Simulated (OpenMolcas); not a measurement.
# Run report: SiSbH$_{3}$F (charge −1), energy and gradient calculation

SiSbH$_{3}$F, charge −1, computed with HF/LANL2DZ, RHF (OpenMolcas 26.06).

The geometry is that of the parent species in another charge or spin state. The geometry comes from this level: PBE0-D4/def2-TZVP.

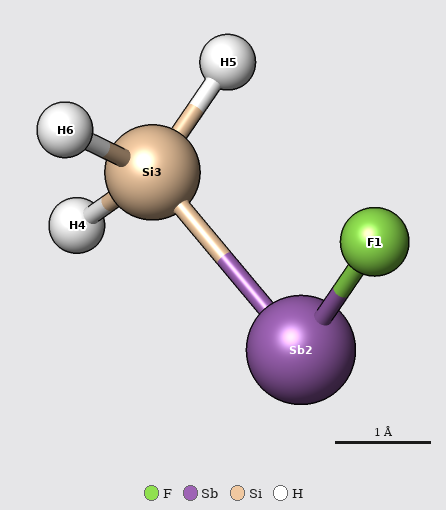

*The input geometry (ball-and-stick view, seen at a tilt; atoms are numbered from 1 in the order of the input). Sticks mark near contacts.*

## The input
```
* FH3SbSi Hartree-Fock

&gateway
 coord
 6
 angstrom
 F        1.318400      -1.809300       1.358700
 Sb      -0.277900      -1.949500       0.282800
 Si      -0.243200       0.561400      -0.325900
 H       -1.407700       0.828000      -1.214900
 H        1.011400       0.907100      -1.044100
 H       -0.358900       1.398200       0.897100
 basis=LANL2DZ
 group=NoSym

&seward

&scf
 charge=-1
 prorbitals=1 1

&alaska
```

Run on 1 thread of Arm Neoverse V2, 128 GiB of memory available, shared host.

Run as:
```bash
export MOLCAS_MEM=1860
pymolcas run.inp > run.log
```

## What the program printed
```
--- Start Module: gateway ---

                                              &GATEWAY

                       available to each process: 1.9 GB of memory, 1 thread

++    Symmetry information:
      ---------------------

                    Character Table for C1

                             E
                    a        1  x, y, xy, Rz, z, xz, Ry, yz, Rx, I
--

++    Basis set information:
      ----------------------

      Basis set label: F.LANL2DZ.........

      Electronic valence basis set:
      ------------------
      Associated Effective Charge   9.000000 au
      Associated Actual Charge      9.000000 au
      Nuclear Model: Point charge

      Shell  nPrim  nBasis  Cartesian Spherical Contaminant
         s       9       3        X
         p       5       2        X

      Basis set label: SB.LANL2DZ....ECP.....

      Electronic valence basis set:
      ------------------
      Associated Effective Charge   5.000000 au
      Associated Actual Charge     51.000000 au
      Nuclear Model: Point charge

      Shell  nPrim  nBasis  Cartesian Spherical Contaminant
         s       3       2        X
         p       3       2        X

      Pseudo Potential specification:
      =======================================

      Number of Core Electrons:  46

      Potential  nTerms
           H       6
         s-H       5
         p-H       5
         d-H       5

      Effective Core Potential specification:
      =======================================

      Basis set label: SI.LANL2DZ....ECP.....

      Electronic valence basis set:
      ------------------
      Associated Effective Charge   4.000000 au
      Associated Actual Charge     14.000000 au
      Nuclear Model: Point charge

      Shell  nPrim  nBasis  Cartesian Spherical Contaminant
         s       3       2        X
         p       3       2        X

      Pseudo Potential specification:
      =======================================

      Number of Core Electrons:  10

      Potential  nTerms
           H       5
         s-H       5
         p-H       6

      Effective Core Potential specification:
      =======================================

      Basis set label: H.LANL2DZ.........

      Electronic valence basis set:
      ------------------
      Associated Effective Charge   1.000000 au
      Associated Actual Charge      1.000000 au
      Nuclear Model: Point charge

      Shell  nPrim  nBasis  Cartesian Spherical Contaminant
         s       4       2        X
--

++    Molecular structure info:
      -------------------------

                    ************************************************
                    **** Cartesian Coordinates / bohr, angstrom ****
                    ************************************************

     Center  Label                x              y              z                     x              y              z
        1      F1               2.491415      -3.419081       2.567571              1.318400      -1.809300       1.358700
        2      SB2             -0.525155      -3.684021       0.534415             -0.277900      -1.949500       0.282800
        3      SI3             -0.459581       1.060892      -0.615862             -0.243200       0.561400      -0.325900
        4      H4              -2.660167       1.564693      -2.295828             -1.407700       0.828000      -1.214900
        5      H5               1.911269       1.714171      -1.973063              1.011400       0.907100      -1.044100
        6      H6              -0.678223       2.642215       1.695273             -0.358900       1.398200       0.897100

                    ***************************************
                    *    InterNuclear Distances / bohr    *
                    ***************************************

               1 F1            2 SB2           3 SI3           4 H4            5 H5            6 H6
    1 F1       0.000000
    2 SB2      3.647412        0.000000
    3 SI3      6.238011        4.882790        0.000000
    4 H4       8.661955        6.333842        2.814015        0.000000
    5 H5       6.877805        6.431491        2.808861        4.585254        0.000000
    6 H6       6.895420        6.433684        2.808867        4.584545        4.585131        0.000000

                    *******************************************
                    *    InterNuclear Distances / angstrom    *
                    *******************************************

               1 F1            2 SB2           3 SI3           4 H4            5 H5            6 H6
    1 F1       0.000000
    2 SB2      1.930127        0.000000
    3 SI3      3.301014        2.583861        0.000000
    4 H4       4.583709        3.351725        1.489113        0.000000
    5 H5       3.639578        3.403399        1.486385        2.426412        0.000000
    6 H6       3.648899        3.404559        1.486388        2.426037        2.426347        0.000000

                    **************************************
                    *    Valence Bond Angles / degree    *
                    **************************************
                          Atom centers                 Phi
                      4 H4       3 SI3      5 H5       109.27
                      4 H4       3 SI3      6 H6       109.24
                      5 H5       3 SI3      6 H6       109.41
--

            Nuclear Potential Energy             33.12529147 au

--- Stop Module: gateway /rc=_RC_ALL_IS_WELL_ ---

--- Start Module: seward ---

                                              &SEWARD

                       available to each process: 1.9 GB of memory, 1 thread

               SEWARD will generate:
                  Multipole Moment integrals up to order  2
                  Kinetic Energy integrals
                  Nuclear Attraction integrals (point charge)
                  One-Electron Hamiltonian integrals modified with ECP contributions
                  Velocity integrals
                  Pseudo Potential integrals
                  Orbital angular momentum around ( -0.1782  -2.7777   0.5475 )
                  Velocity quadrupole around ( -0.1782  -2.7777   0.5475 )
                  Two-Electron Repulsion integrals

                   Integrals are discarded if absolute value <: 1.00E-14
                   Integral cutoff threshold is set to       <: 1.00E-16

            Nuclear Potential Energy             33.12529147 au

      Basis set specifications :
      Symmetry species         a
      Basis functions           31

--- Stop Module: seward /rc=_RC_ALL_IS_WELL_ ---

--- Start Module: scf ---

                                                &SCF

                       available to each process: 1.9 GB of memory, 1 thread

++    Input section:
      --------------

      Header of the integral files:

      Cartesian coordinates in angstrom:
      -----------------------------------------------------
      No.  Label        X            Y            Z
      -----------------------------------------------------
       1   F1         1.31840000  -1.80930000   1.35870000
       2   SB2       -0.27790000  -1.94950000   0.28280000
       3   SI3       -0.24320000   0.56140000  -0.32590000
       4   H4        -1.40770000   0.82800000  -1.21490000
       5   H5         1.01140000   0.90710000  -1.04410000
       6   H6        -0.35890000   1.39820000   0.89710000
      -----------------------------------------------------
      Nuclear repulsion energy =   33.12529147
--

++    Orbital specifications:
      -----------------------

      Symmetry species               1
                                     a
      Frozen orbitals                0
      Aufbau                        11
      Start temperature = 0.500
      End temperature   = 0.010
      Temperature Factor= 0.460
      Deleted orbitals               0
      Total number of orbitals      31
      Number of basis functions     31
--

      Molecular charge                          -1.000

++    Optimization specifications:
      ----------------------------

      SCF Algorithm: Conventional
      Minimized density differences are used
      Number of density matrices in core                 5
      Maximum number of NDDO SCF iterations            400
      Maximum number of HF SCF iterations              400
      Threshold for SCF energy change             1.00E-09
      Threshold for density matrix                1.00E-04
      Threshold for Fock matrix                   1.50E-04
      Threshold for linear dependence             1.00E-09
      Threshold at which DIIS is turned on        1.50E-01
      Maximum depth in the DIIS procedure                5
      Maximum depth in the BFGS Hessian update          30
      Threshold at which QNR/C2DIIS is turned on  7.50E-02
      Threshold for Norm(delta) (QNR/C2DIIS)      1.00E-03
      All orbitals punched on: SCFORB
--

      Input vectors read from INPORB
      Orbital file label: *Guess orbitals

++ Convergence information
                                   SCF        iterations: Energy and convergence statistics

Iter     Tot. SCF        One-elec.       Two-elec.     Energy      Max Dij or  Max Fij      DNorm      TNorm      AccCon     Time
         Energy          Energy          Energy        Change      Delta Norm                                                in Sec.
   1  -105.377522821  -217.563760685    79.060946395   0.00E+00    2.01E-01*   2.39E+00*    6.44E+00   4.34E+01   None         0.
   2  -106.964412747  -229.021513983    88.931809767  -1.59E+00*   5.59E-01*   4.63E-01*    5.78E+00   4.56E+01   EDIIS        0.
   3  -103.598983806  -205.292926693    68.568651418   3.37E+00*   1.01E-01*   4.00E-01*    7.57E+00   4.03E+01   EDIIS        0.
   4  -109.936455465  -227.342801293    84.281054360  -6.34E+00*   1.64E-01*   6.80E-02*    3.58E+00   4.46E+01   EDIIS        0.
   5  -110.174873543  -225.148563918    81.848398906  -2.38E-01*   8.15E-02*   6.16E-02*    1.39E+00   4.40E+01   EDIIS        0.
   6  -110.193055638  -226.701581759    83.383234652  -1.82E-02*   4.51E-02*   4.04E-02*    3.95E-01   4.44E+01   EDIIS        0.
   7  -110.196280180  -225.645895686    82.324324037  -3.22E-03*   1.60E-02*   2.46E-02*    1.39E-01   4.41E+01   EDIIS        0.

       Fermi aufbau procedure completed!
      nOcc=   11

   8  -110.198570625  -226.189801300    82.865939206  -2.29E-03*   3.77E-03*   4.65E-03*    4.31E-02   4.43E+01   c2DIIS       0.
   9  -110.198783970  -226.068098601    82.744023162  -2.13E-04*   1.27E-03*   3.22E-04*    5.49E-03   4.42E+01   QNRc2DIIS    0.
  10  -110.198786476  -226.067874563    82.743796618  -2.51E-06*   1.14E-03*   1.76E-04*    1.19E-03   4.42E+01   QNRc2DIIS    0.
  11  -110.198787164  -226.066881286    82.742802653  -6.88E-07*   9.24E-05    3.30E-05     2.68E-04   4.42E+01   QNRc2DIIS    0.
  12  -110.198787172  -226.067581153    82.743502512  -8.43E-09*   3.74E-05    2.79E-05     6.00E-05   4.42E+01   QNRc2DIIS    0.
  13  -110.198787175  -226.067213693    82.743135049  -2.61E-09*   7.11E-06    2.11E-06     1.05E-05   4.42E+01   QNRc2DIIS    0.
  14  -110.198787175  -226.067238497    82.743159853  -9.42E-11    2.56E-06    7.92E-07     1.13E-04   4.42E+01   QNRc2DIIS    0.

       Convergence after  14 Iterations
--

 *****************************************************************************************************************************
 *                                             SCF/KS-DFT Program, Final results                                             *
 *                                                       Final Results                                                       *
 *****************************************************************************************************************************

::    Total SCF energy                               -110.1987871751
      One-electron energy                            -226.0672384974
      Two-electron energy                              82.7431598534
      Nuclear repulsion energy                         33.1252914688
      Kinetic energy (interpolated)                   104.5586788453
      Virial theorem                                    1.0539420390
      Total spin, S(S+1)                                0.0000000000
      Total spin, S                                     0.0000000000
      Max non-diagonal density matrix element           0.0000024621
      Max non-diagonal Fock matrix element              0.0000001733

      All orbitals with orbital energies smaller than  E(LUMO)+0.5 are printed

++    Molecular orbitals:
      -------------------

      Title: SCF orbitals

      Molecular orbitals for symmetry species 1: a

          Orbital            1         2         3         4         5         6         7         8         9        10
          Energy          -26.0089   -1.2942   -0.5734   -0.4775   -0.3893   -0.3877   -0.3333   -0.3238   -0.3131   -0.1425
          Occ. No.          2.0000    2.0000    2.0000    2.0000    2.0000    2.0000    2.0000    2.0000    2.0000    2.0000

          Orbital           11        12        13        14        15        16        17        18        19        20
          Energy           -0.0468    0.2660    0.3030    0.3542    0.3755    0.4084    0.6174    0.6186    0.6276    0.6485
          Occ. No.          2.0000    0.0000    0.0000    0.0000    0.0000    0.0000    0.0000    0.0000    0.0000    0.0000

          Orbital           21        22
          Energy            0.6491    0.7085
          Occ. No.          0.0000    0.0000

--

++    Molecular charges:
      ------------------

      Mulliken charges per centre and basis function type
      ---------------------------------------------------

                F1      SB2     SI3     H4      H5      H6
      1s       2.0002  0.0000  0.0000  0.4807  0.4826  0.4827
      2s       0.9757  0.0000  0.0000  0.0000  0.0000  0.0000
      2px      1.2647  0.0000  0.0000  0.0000  0.0000  0.0000
      2pz      1.3285  0.0000  0.0000  0.0000  0.0000  0.0000
      2py      1.3593  0.0000  0.0000  0.0000  0.0000  0.0000
      3s       0.0000  0.0000  0.7049  0.0000  0.0000  0.0000
      3px      0.0000  0.0000  0.4853  0.0000  0.0000  0.0000
      3pz      0.0000  0.0000  0.4940  0.0000  0.0000  0.0000
      3py      0.0000  0.0000  0.5725  0.0000  0.0000  0.0000
      5s       0.0000  0.4940  0.0000  0.0000  0.0000  0.0000
      5px      0.0000  0.4226  0.0000  0.0000  0.0000  0.0000
      5pz      0.0000  0.5995  0.0000  0.0000  0.0000  0.0000
      5py      0.0000  0.5426  0.0000  0.0000  0.0000  0.0000
      *s       1.0009  1.3433  0.5804  0.7380  0.7118  0.7122
      *px      0.5902  0.4147  0.2067  0.0000  0.0000  0.0000
      *pz      0.5962  0.7382  0.2330  0.0000  0.0000  0.0000
      *py      0.6160  0.4001  0.4286  0.0000  0.0000  0.0000
      Total    9.7315  4.9550  3.7054  1.2188  1.1944  1.1949

      N-E     -0.7315  0.0450  0.2946 -0.2188 -0.1944 -0.1949

      Total electronic charge=   22.000000

      Total            charge=   -1.000000
--

++    Molecular properties:
      ---------------------

      Charge (e):
                      =   -1.0000
      Dipole Moment (debye):
      Origin of the operator (angstrom)=   -0.0943   -1.4699    0.2897
                   X= -2.2607E+00               Y= -4.2515E-01               Z= -1.4668E+00           Total=  2.7282E+00
      Center of Charge (angstrom)
                     X=    0.37635375               Y=   -1.38139869               Z=    0.59510701
      Quadrupole Moment (debye*angstrom):
      Origin of the operator (angstrom)=   -0.0943   -1.4699    0.2897
                  XX= -4.7958E+01              XY=  1.1807E+00              XZ= -1.1024E+00              YY= -4.9428E+01
                  YZ=  1.4799E+00              ZZ= -4.7944E+01
      In traceless form (debye*angstrom)
                  XX=  7.2753E-01              XY=  1.7711E+00              XZ= -1.6536E+00              YY= -1.4768E+00
                  YZ=  2.2198E+00              ZZ=  7.4929E-01
--

--- Stop Module: scf /rc=_RC_ALL_IS_WELL_ ---

--- Start Module: alaska ---

                                              &ALASKA

                       available to each process: 1.9 GB of memory, 1 thread

                     Threshold for contributions to the gradient: 1.000E-07

                    ********************************************
                    * Symmetry Adapted Cartesian Displacements *
                    ********************************************

           Irreducible representation : a
           Basis function(s) of irrep: x, y, xy, Rz, z, xz, Ry, yz, Rx, I

 Basis Label        Type   Center Phase
   1   F1           x         1     1
   2   F1           y         1     1
   3   F1           z         1     1
   4   SB2          x         2     1
   5   SB2          y         2     1
   6   SB2          z         2     1
   7   SI3          x         3     1
   8   SI3          y         3     1
   9   SI3          z         3     1
  10   H4           x         4     1
  11   H4           y         4     1
  12   H4           z         4     1
  13   H5           x         5     1
  14   H5           y         5     1
  15   H5           z         5     1
  16   H6           x         6     1
  17   H6           y         6     1
  18   H6           z         6     1

                     No automatic utilization of translational and rotational invariance of the energy is employed.

 Conventional ERI gradients!

 **************************************************
 *              Molecular gradients               *
 **************************************************

  Irreducible representation: a
 ------------------------------------------------------------------------------------------
                              X                       Y                       Z
 ------------------------------------------------------------------------------------------
  F1               -3.15306965252860E-02   -3.20510504215976E-03   -2.11575147586487E-02
  SB2               3.35816812635077E-02    1.34348706658249E-02    2.00403072843581E-02
  SI3              -2.79371944667894E-03    1.22533640530984E-02   -5.05340150310363E-03
  H4               -1.33620545908519E-03   -5.50632229547246E-03    4.28435134339877E-04
  H5                2.66548898820496E-03   -9.05001527143334E-03    5.68539557036951E-04
  H6               -5.86548820649513E-04   -7.92679210986136E-03    5.17363428601869E-03
 ------------------------------------------------------------------------------------------

--- Stop Module: alaska /rc=_RC_ALL_IS_WELL_ ---

.##################.
.# Happy landing! #.
.##################.

    Timing: Wall=1.67 User=1.29 System=0.32
```

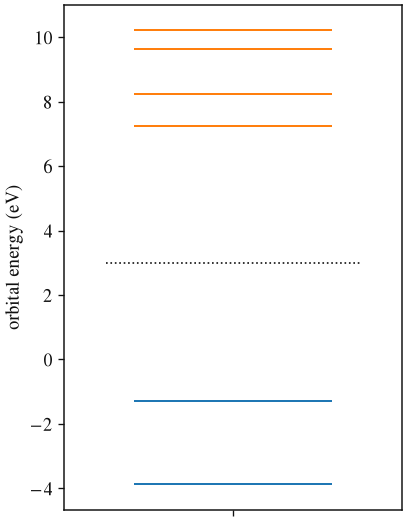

*Orbital energies near the frontier; the dotted line parts filled from empty levels, and levels within 0.02 eV of each other stand side by side.*

Highest filled −1.27 eV, lowest empty 7.24 eV, 8.51 eV apart.

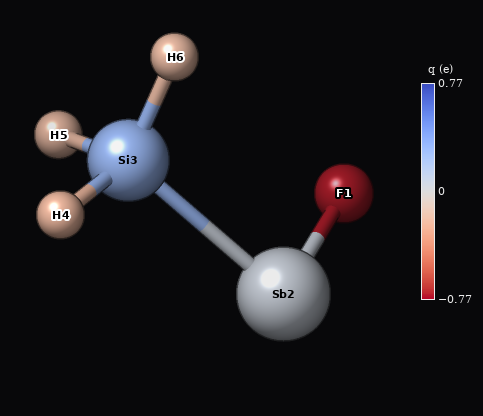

*Mulliken charges, as the colour of each atom (ball-and-stick view, seen at a tilt; atoms are numbered from 1 in the order of the input).*

By element: F −0.73, Sb +0.04, Si +0.29 and H −0.22 to −0.19 e.

## Results in brief

- outcome: converged
- total energy: −110.198787 hartree
- basis functions: 31
- largest force: 2.126 eV/Å
- HOMO: −1.27 eV
- LUMO: 7.24 eV
- wall time: 1.9 s
- peak memory: 0.37 GiB
